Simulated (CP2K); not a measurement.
# The C K edge of nitrosomethane in the gas phase

The C K edge of one free molecule of nitrosomethane (CH₃NO), computed by linear-response time-dependent DFT in CP2K (PBE with 45 % exact exchange, aug-cc-pVTZ basis) at a relaxed geometry; the core level is corrected by the GW2X method. Each line is drawn as a Gaussian of 0.5 eV full width. The dashed line marks the ionisation threshold.

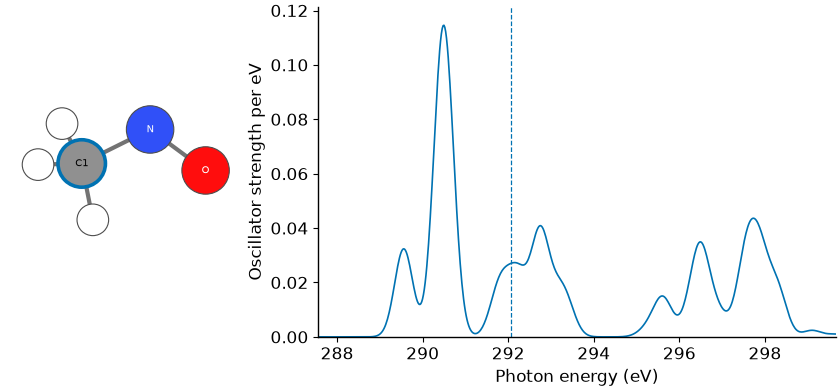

The first maximum, a weak one, lies at 289.6 eV, 2.5 eV below the threshold at 292.1 eV. C 1s lines computed in this way lie anywhere from about right to 2.5 eV too high, depending on the molecule; vibrations are left out. Above the threshold the continuum is cut into single lines by the finite basis, so their positions mean little.

Measured cost: 43 s on 2 threads of Intel Xeon Platinum 8259CL at 2.50GHz (Skylake/Cascade Lake), shared host (CP2K, core-level spectrum, PBEh(45%), all-electron, CH3NO, 6 atoms, basis aug-cc-pVTZ).
